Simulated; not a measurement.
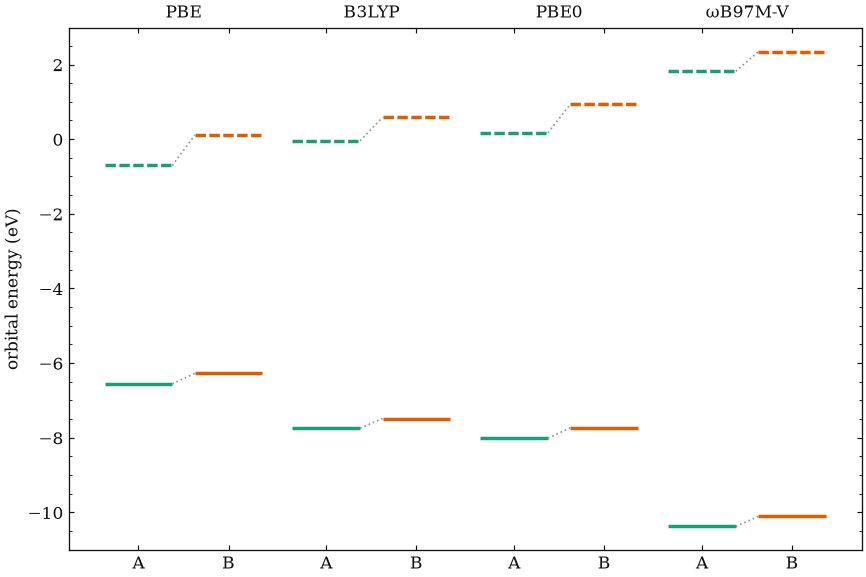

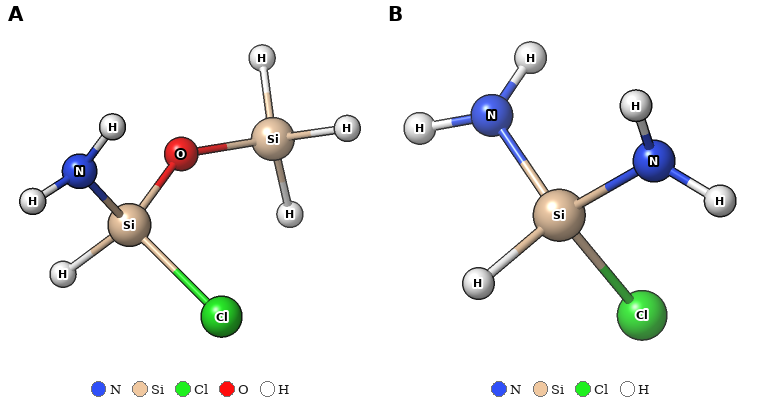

One change: A, Si₂NH₆OCl (SMILES N[Si@H](Cl)O[SiH3]), becomes B, SiN₂H₅Cl (SMILES N[SiH](N)Cl). SiH₃O (bound through O) on Si is replaced by NH₂. HOMO (solid) and LUMO (dashed) computed in def2-TZVPP at PBE0-D4/def2-TZVP geometries, both minima by their frequencies, gas phase. Empty levels above zero depend strongly on the basis.

Q: What does the change do to HOMO and LUMO?

A: PBE: the HOMO rises by 0.28 eV, the LUMO rises by 0.81 eV, and the separation goes from 5.86 to 6.39 eV. B3LYP: the HOMO rises by 0.26 eV, the LUMO rises by 0.63 eV, and the separation goes from 7.70 to 8.07 eV. PBE0: the HOMO rises by 0.28 eV, the LUMO rises by 0.77 eV, and the separation goes from 8.19 to 8.68 eV. ωB97M-V: the HOMO rises by 0.27 eV, the LUMO rises by 0.53 eV, and the separation goes from 12.20 to 12.45 eV.

Q: Do the functionals agree on the effect?

A: They agree on the direction for both levels; the HOMO shift lies between 0.26 and 0.28 eV and the LUMO shift between 0.53 and 0.81 eV, while the separations themselves differ by up to 6.3 eV between functionals.

Caveats: one conformer of each flexible molecule.
